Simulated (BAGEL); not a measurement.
# [CF2]+ (SMILES F[C+]F) at FCI/STO-3G (density fitting with cc-pvqz-jkfit)

Aim: the energy change on altering one bond length of [CF2]+ at FCI/STO-3G (density fitting with cc-pvqz-jkfit), from 2 runs. 

Program for the calculation: BAGEL 1.2.2.

3 further runs of the same task are left out: 3 set aside as unsound or not needed.

## 1. The system as given

The species is [CF2]+ (3 atoms), meant as a doublet with charge +1. As SMILES, `F[C+]F`. Geometry: relaxed at PBE0-D4/def2-TZVP.

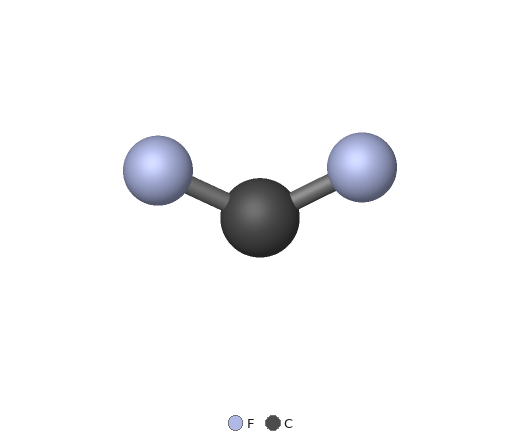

The structure, seen from a chosen angle (fluorine light blue, carbon dark grey).

## 2. A single-point energy at FCI/STO-3G (density fitting with cc-pvqz-jkfit)

calc.json

```json
{ "bagel" : [

{
  "title" : "molecule",
  "basis" : "sto-3g",
  "df_basis" : "cc-pvqz-jkfit",
  "angstrom" : true,
  "geometry" : [
    { "atom" : "F", "xyz" : [    0.379110,    0.972980,    0.316190 ] },
    { "atom" : "C", "xyz" : [    0.275710,   -0.221360,    0.127270 ] },
    { "atom" : "F", "xyz" : [   -0.654830,   -0.751620,   -0.443470 ] }
  ]
},
{ "title" : "hf", "charge" : 2 },
{ "title" : "fci", "nstate" : 1, "charge" : 1, "ncore" : 3, "nspin" : 1 }

]}
```

Started as:

```sh
$ BAGEL_NUM_THREADS=1 BAGEL calc.json > calc.out
```

Output:

```text
* using 1 threads per process

  ===============================================================
  ===============================================================

  *** Geometry ***

  { "atom" : "F", "xyz" : [      0.716414,      1.838666,      0.597513 ] },
  { "atom" : "C", "xyz" : [      0.521016,     -0.418310,      0.240505 ] },
  { "atom" : "F", "xyz" : [     -1.237449,     -1.420356,     -0.838037 ] },

  Number of auxiliary basis functions:      318

  Since a DF basis is specified, we compute 2- and 3-index integrals:
    o Being stored without compression. Storage requirement is 0.001 GB

  Number of basis functions:       15
  Number of electrons      :       24

    * METHOD: MOLECULE                             0.06

  *** RHF ***

  === Nuclear Repulsion ===
    67.0332566934

      * DIIS with orbital gradients will be used.

  === RHF iteration (sto-3g) ===
      0       -232.12851446          0.05060168           0.00
      1       -232.22022663          0.03840959           0.00
      2       -232.27708818          0.00240635           0.00
      3       -232.27771975          0.00047339           0.00
      4       -232.27774549          0.00014565           0.00
      5       -232.27774831          0.00002752           0.00
      6       -232.27774841          0.00000200           0.00
      7       -232.27774841          0.00000074           0.00
      8       -232.27774841          0.00000019           0.00
      9       -232.27774841          0.00000007           0.00
     10       -232.27774841          0.00000003           0.00
     11       -232.27774841          0.00000001           0.00
     12       -232.27774841          0.00000000           0.00
    * SCF iteration converged.

    * Permanent dipole moment:
           (   -0.760222,     0.610354,    -0.350929) a.u.

    * METHOD: HF                                   0.06

  ---------------------------
        FCI calculation
  ---------------------------

  Performs exactly the same way as Knowles & Handy 1984 CPL

  o alpha-beta strings
      length:           715
  o size of the space
      determinant space:  108900
      spin-adapted space: 56628

  o single displacement lists (alpha)
      length:          7920
  o single displacement lists (beta)
      length:         19800

     guess   0:   closed 11111111....         open ........1...

  === FCI iteration ===

      0  0      -233.07271938     1.74e-03      0.24
      1  0      -233.18784496     9.74e-04      0.23
      2  0      -233.22232651     4.85e-04      0.26
      3  0      -233.22835405     2.55e-04      0.22
      4  0      -233.23018970     1.31e-04      0.22
      5  0      -233.23064427     6.22e-05      0.24
      6  0      -233.23073665     3.27e-05      0.25
      7  0      -233.23075961     1.54e-05      0.23
      8  0      -233.23076458     7.01e-06      0.22
      9  0      -233.23076597     3.27e-06      0.23
     10  0      -233.23076624     1.50e-06      0.22
     11  0      -233.23076630     7.11e-07      0.23
     12  0      -233.23076631     3.50e-07      0.24
     13  0      -233.23076631     1.78e-07      0.23
     14  0      -233.23076632     8.82e-08      0.23
     15  0      -233.23076632     3.55e-08      0.23
     16  0      -233.23076632     1.74e-08      0.23
     17  0      -233.23076632     7.44e-09      0.23
     18  0      -233.23076632     3.57e-09      0.23
     19  0      -233.23076632     1.61e-09      0.23
    ** throwing out 1 trial vectors **
     20  0      -233.23076632     7.10e-10      0.26
    ** throwing out 1 trial vectors **
     21  0      -233.23076632     3.10e-10      0.23
    ** throwing out 1 trial vectors **
     22  0      -233.23076632     1.30e-10      0.23
    ** throwing out 1 trial vectors **
     23  0 *    -233.23076632     6.22e-11      0.22

     * ci vector, state   0, <S^2> = 0.7500
       22222222a...    -0.9471698861
       2222b222aa..     0.0774433618
       222222.2a2..    -0.0761370411
       22222a222...     0.0690497916
       2222.222a2..    -0.0662823344
       2222ba222a..    -0.0653020179
       22a222222...    -0.0507265262
       222b2222a..a     0.0501096126

    * METHOD: FCI                                  5.66

  ===============================================================
```

It took 6.3 s on 1 thread of AMD EPYC 7R43 (Zen 3), shared host; peak memory 0.21 GiB.

## 3. The distorted shape, same level

fci.json

```json
{ "bagel" : [

{
  "title" : "molecule",
  "basis" : "sto-3g",
  "df_basis" : "cc-pvqz-jkfit",
  "angstrom" : true,
  "geometry" : [
    { "atom" : "F", "xyz" : [       1.123558,       1.397197,       0.772792 ] },
    { "atom" : "C", "xyz" : [       1.020158,       0.202857,       0.583872 ] },
    { "atom" : "F", "xyz" : [      -0.654830,      -0.751620,      -0.443470 ] }
  ]
},

{ "title" : "hf", "charge" : 2 },

{ "title" : "fci", "nstate" : 1, "charge" : 1, "ncore" : 3, "nspin" : 1 }

]}
```

Started as:

```sh
$ BAGEL_NUM_THREADS=1 BAGEL fci.json > fci.out
```

Output:

```text
* using 1 threads per process

  ===============================================================
  ===============================================================

  *** Geometry ***

  { "atom" : "F", "xyz" : [      2.123217,      2.640320,      1.460365 ] },
  { "atom" : "C", "xyz" : [      1.927819,      0.383344,      1.103358 ] },
  { "atom" : "F", "xyz" : [     -1.237449,     -1.420356,     -0.838037 ] },

  Number of auxiliary basis functions:      318

  Since a DF basis is specified, we compute 2- and 3-index integrals:
    o Being stored without compression. Storage requirement is 0.001 GB

  Number of basis functions:       15
  Number of electrons      :       24

    * METHOD: MOLECULE                             0.06

  *** RHF ***

  === Nuclear Repulsion ===
    50.7133791283

      * DIIS with orbital gradients will be used.

  === RHF iteration (sto-3g) ===
      0       -231.47390527          0.08882518           0.00
      1       -223.25109216          0.18618963           0.00
      2       -231.20378318          0.07348951           0.00
      3       -231.40591151          0.08062555           0.00
      4       -231.33325212          0.07766411           0.00
      5       -231.63287872          0.07428988           0.00
      6       -231.56146516          0.07609596           0.00
      7       -222.79410807          0.10918268           0.00
      8       -231.01983098          0.05290701           0.00
      9       -231.20280533          0.07044335           0.00
     10       -232.15270115          0.02309289           0.00
     11       -232.20418872          0.01345408           0.00
     12       -232.21528881          0.00580583           0.00
     13       -232.21818764          0.00144323           0.00
     14       -232.21845753          0.00071893           0.00
     15       -232.21853510          0.00046538           0.00
     16       -232.21857956          0.00037724           0.00
     17       -232.21860809          0.00036266           0.00
     18       -232.21870266          0.00032923           0.00
     19       -232.21905905          0.00019550           0.00
     20       -232.21909646          0.00014857           0.00
     21       -232.21910900          0.00003989           0.00
     22       -232.21910957          0.00003180           0.00
     23       -232.21910970          0.00001043           0.00
     24       -232.21910971          0.00000115           0.00
     25       -232.21910971          0.00000049           0.00
     26       -232.21910971          0.00000026           0.00
     27       -232.21910971          0.00000018           0.00
     28       -232.21910971          0.00000016           0.00
     29       -232.21910971          0.00000008           0.00
     30       -232.21910971          0.00000003           0.00
     31       -232.21910971          0.00000001           0.00
    * SCF iteration converged.

    * Permanent dipole moment:
           (    0.161876,     0.892160,     0.187702) a.u.

    * METHOD: HF                                   0.12

  ---------------------------
        FCI calculation
  ---------------------------

  Performs exactly the same way as Knowles & Handy 1984 CPL

  o alpha-beta strings
      length:           715
  o size of the space
      determinant space:  108900
      spin-adapted space: 56628

  o single displacement lists (alpha)
      length:          7920
  o single displacement lists (beta)
      length:         19800

     guess   0:   closed 1111.1111...         open ....1.......

  === FCI iteration ===

      0  0      -233.01877504     1.49e-03      0.27
      1  0      -233.11841580     8.91e-04      0.30
      2  0      -233.14941436     4.13e-04      0.25
      3  0      -233.15572956     1.99e-04      0.26
      4  0      -233.15707569     9.32e-05      0.25
      5  0      -233.15739543     4.40e-05      0.26
      6  0      -233.15745401     1.84e-05      0.26
      7  0      -233.15746626     8.58e-06      0.26
      8  0      -233.15746882     4.26e-06      0.27
      9  0      -233.15746965     2.26e-06      0.27
     10  0      -233.15746988     1.43e-06      0.27
     11  0      -233.15746996     6.55e-07      0.24
     12  0      -233.15746998     3.40e-07      0.24
     13  0      -233.15746998     1.72e-07      0.25
     14  0      -233.15746998     9.50e-08      0.24
     15  0      -233.15746998     4.78e-08      0.25
     16  0      -233.15746998     2.09e-08      0.24
     17  0      -233.15746998     1.04e-08      0.28
     18  0      -233.15746998     4.97e-09      0.23
     19  0      -233.15746998     2.43e-09      0.29
    ** throwing out 1 trial vectors **
     20  0      -233.15746998     1.10e-09      0.23
    ** throwing out 1 trial vectors **
     21  0      -233.15746998     6.27e-10      0.22
    ** throwing out 1 trial vectors **
     22  0      -233.15746998     4.18e-10      0.21
    ** throwing out 1 trial vectors **
     23  0      -233.15746998     2.59e-10      0.22
    ** throwing out 1 trial vectors **
     24  0      -233.15746998     1.37e-10      0.22
    ** throwing out 1 trial vectors **
     25  0 *    -233.15746998     7.96e-11      0.22

     * ci vector, state   0, <S^2> = 0.7500
       2222a2222...     0.9377661160
       2222a22a2.b.     0.0963656757
       2222a22b2.a.     0.0912638089
       2222a22.22..    -0.0836434625
       2222a2.222..    -0.0767824023
       2222a.222.2.    -0.0685562546
       2222a22.2.2.    -0.0656250520
       2222aba22ba.    -0.0593977538
       2222aab22ab.    -0.0584049211
       2222a22b2..a    -0.0531587716
       2222a22a2..b    -0.0530017574

    * METHOD: FCI                                  6.55

  ===============================================================
```

Wall time 7.5 s (1 thread of AMD EPYC 7R43 (Zen 3), shared host); peak memory 0.2 GiB.

## 4. Results

Level: FCI/STO-3G (density fitting with cc-pvqz-jkfit), 3 core orbitals frozen.

| quantity | value |
| --- | --- |
| first shape: total energy | -233.23077 Eh |
| distorted shape: total energy | -233.15747 Eh |
| energy change with the C2–F3 bond stretched from 1.214 to 2.185 Å | 1.994 eV |

In words: With the C2–F3 bond stretched from 1.214 to 2.185 Å the energy rises by 1.99 eV (192 kJ/mol). The first shape isn't relaxed at this level, so the change isn't measured from a minimum. The minimal basis adds a large error of its own.
